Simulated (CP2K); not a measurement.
**PM6 run of BGeH3F2 (SMILES F[B](F)[GeH3])**

What is the energy difference between two shapes of BGeH3F2 at PM6? 

Program for the calculation: CP2K 2026.2.

**1. The system as given**

BGeH3F2 has 7 atoms, charge 0, and is taken as a singlet. As SMILES, `F[B](F)[GeH3]`. Geometry: a GFN2-xTB relaxation, a rough one for these elements and not checked as a minimum.

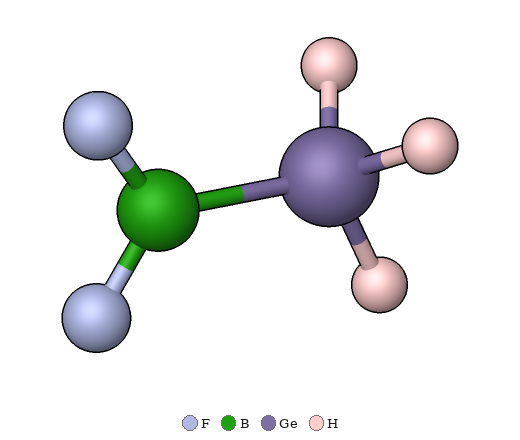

The structure, seen from a chosen angle (fluorine light blue, boron green, germanium purple, hydrogen pink).

**2. The energy at PM6**

Input file calc.inp:

```
&global
  project_name calc
  run_type ENERGY
  print_level MEDIUM
&end

&force_eval
  method Quickstep
  &dft
    &qs
      method PM6
      eps_default 1.0E-10
      &se
        &coulomb
          cutoff [angstrom] 50
          rc_range [angstrom] 0
        &end
        &exchange
          cutoff [angstrom] 50
          rc_range [angstrom] 0
        &end
      &end
    &end
    ! no periodic images
    &poisson
      periodic NONE
      poisson_solver ANALYTIC
    &end
    &scf
      scf_guess ATOMIC
      eps_scf 1.0E-07
      max_scf 150
      added_mos 8
      &diagonalization
        algorithm STANDARD
      &end
      &mixing
        method DIRECT_P_MIXING
        alpha 0.4
      &end
    &end
    ! extra output
    &print
      &moments
        periodic F
        reference COM
        max_moment 1
      &end
      &mo ON
        energies T
        occupation_numbers T
        ndigits 6
        &each
          qs_scf 0
        &end
        add_last NUMERIC
      &end
      &hirshfeld OFF
      &end
    &end
  &end
  ! structure
  &subsys
    ! box in angstrom
    &cell
      abc 18.9 19.9 18.3
      periodic NONE
    &end
    &coord
      SCALED T
      F    0.53377143   0.40303116   0.54369290
      B    0.48488571   0.44978894   0.53946831
      F    0.42248413   0.42996281   0.56260328
      Ge   0.50332434   0.54324372   0.50123388
      H    0.57751587   0.55490402   0.47717869
      H    0.48813016   0.59696884   0.55570055
      H    0.45830635   0.56138141   0.43739672
    &end
  &end
&end
```

Command:

```bash
OMP_NUM_THREADS=1 cp2k.psmp -i calc.inp -o calc.out
```

The program printed:

```text
CP2K| version string:                                       CP2K version 2026.2
[...]
 GLOBAL| Method name                                                        CP2K
[...]
 GLOBAL| Run type                                                         ENERGY
[...]
 *** WARNING in qs_environment.F:2210 :: More added MOs requested than     ***
 *** available. The full set of unoccupied MOs will be used. Use           ***
 *** 'ADDED_MOS -1' to always use all available MOs and to get rid of this ***
[...]
                             - Atoms:                                          7
[...]
                             - Spherical basis functions:                     19
[...]
 Number of electrons:                                                         24
[...]
     1 P_Mix/Diag. 0.40E+00    0.0     0.81381016       -37.3191010940 -3.73E+01
[...]
    18 DIIS/Diag.  0.62E-07    0.0     0.00000009       -41.2758838381 -1.99E-13
  *** SCF run converged in    18 steps ***
  Core-core repulsion energy [eV]:                           1217.22564589002877
  Core Hamiltonian energy [eV]:                             -1861.81983454983992
  Two-electron integral energy [eV]:                         -957.15946095230731
  Electronic energy [eV]:                                   -2340.39956502599352
  Total energy [eV]:                                        -1123.17391913596475
  Atomic reference energy [eV]:                              1114.44728536956495
  Heat of formation [kcal/mol]:                              -201.24097132580826
[...]
 SE_DIPOLE| Moment [Debye]         -0.22020960      -1.44972656       0.53082435
 SE_DIPOLE| Derivative [a.u.]       0.00000000       0.00000000       0.00000000
 ENERGY| Total FORCE_EVAL ( QS ) energy [hartree]            -41.275883838055805
[...]
```

It took 0.22 s on 1 thread of Arm Neoverse V2, shared host.

**3. The distorted shape, same level**

Input file calc.inp:

```
&FORCE_EVAL
  METHOD Quickstep
  &DFT
    &QS
      METHOD PM6
      EPS_DEFAULT 1.0E-10
      &SE
        &COULOMB
          CUTOFF [angstrom] 50
          RC_RANGE [angstrom] 0
        &END
        &EXCHANGE
          CUTOFF [angstrom] 50
          RC_RANGE [angstrom] 0
        &END
      &END
    &END
    &POISSON
      PERIODIC NONE
      POISSON_SOLVER ANALYTIC
    &END
    &SCF
      SCF_GUESS ATOMIC
      EPS_SCF 1.0E-07
      MAX_SCF 150
      ADDED_MOS 8
      &DIAGONALIZATION
        ALGORITHM STANDARD
      &END
      &MIXING
        METHOD DIRECT_P_MIXING
        ALPHA 0.4
      &END
    &END
    &PRINT
      &MOMENTS
        PERIODIC F
        REFERENCE COM
        MAX_MOMENT 1
      &END
      &MO ON
        ENERGIES T
        OCCUPATION_NUMBERS T
        NDIGITS 6
        &EACH
          QS_SCF 0
        &END
        ADD_LAST NUMERIC
      &END
      &HIRSHFELD OFF
      &END
    &END
  &END
  &SUBSYS
    &CELL
      ABC 18.9 19.8 18.3
      PERIODIC NONE
    &END
    &COORD
      SCALED T
      F    0.53297159   0.40303962   0.54216055
      B    0.48414937   0.44970210   0.53878601
      F    0.42211365   0.43046073   0.56220262
      Ge   0.50425852   0.54548063   0.49795066
      H    0.57788635   0.55590725   0.47632721
      H    0.48682328   0.59696038   0.55551847
      H    0.45658233   0.56152472   0.43779738
    &END
  &END
&END

&GLOBAL
  PROJECT calc
  RUN_TYPE ENERGY
  PRINT_LEVEL MEDIUM
&END
```

Command:

```bash
OMP_NUM_THREADS=1 cp2k.psmp -i calc.inp > calc.out 2>&1
```

The program printed:

```text
CP2K| version string:                                       CP2K version 2026.2
[...]
 GLOBAL| Method name                                                        CP2K
[...]
 GLOBAL| Run type                                                         ENERGY
[...]
 *** WARNING in qs_environment.F:2210 :: More added MOs requested than     ***
 *** available. The full set of unoccupied MOs will be used. Use           ***
 *** 'ADDED_MOS -1' to always use all available MOs and to get rid of this ***
[...]
                             - Atoms:                                          7
[...]
                             - Spherical basis functions:                     19
[...]
 Number of electrons:                                                         24
[...]
     1 P_Mix/Diag. 0.40E+00    0.0     0.80514718       -37.2913678571 -3.73E+01
[...]
    20 DIIS/Diag.  0.48E-07    0.0     0.00000007       -41.2618849787 -1.42E-14
  *** SCF run converged in    20 steps ***
  Core-core repulsion energy [eV]:                           1216.35530361140695
  Core Hamiltonian energy [eV]:                             -1861.76122001833210
  Two-electron integral energy [eV]:                         -954.77414878824993
  Electronic energy [eV]:                                   -2339.14829441245729
  Total energy [eV]:                                        -1122.79299080105011
  Atomic reference energy [eV]:                              1114.44728536956495
  Heat of formation [kcal/mol]:                              -192.45655454199962
[...]
 SE_DIPOLE| Moment [Debye]         -0.10285517      -1.27507165       0.32776170
 SE_DIPOLE| Derivative [a.u.]       0.00000000       0.00000000       0.00000000
 ENERGY| Total FORCE_EVAL ( QS ) energy [hartree]            -41.261884978720957
[...]
```

Run time: 0.22 s. Hardware: 1 thread of Arm Neoverse V2, shared host.

**4. Summary of results**

At PM6:

| quantity | value |
| --- | --- |
| first shape: total energy | -41.27588 Eh |
| first shape: dipole moment | 1.56 D |
| first shape: HOMO energy | -11.06 eV |
| first shape: LUMO energy | -0.64 eV |
| first shape: HOMO–LUMO gap | 10.42 eV |
| first shape: heat of formation | -201.2 kcal/mol |
| distorted shape: total energy | -41.26188 Eh |
| distorted shape: dipole moment | 1.32 D |
| distorted shape: HOMO energy | -10.83 eV |
| distorted shape: LUMO energy | -0.73 eV |
| distorted shape: HOMO–LUMO gap | 10.09 eV |
| distorted shape: heat of formation | -192.5 kcal/mol |
| energy change with the atoms displaced | 0.381 eV |

What this shows: With the atoms displaced the energy rises by 0.38 eV (36.8 kJ/mol). The first shape isn't relaxed at this level, so the change isn't measured from a minimum. Mulliken charges (distorted shape) run from -0.55 on Ge4 to +0.68 on B2.
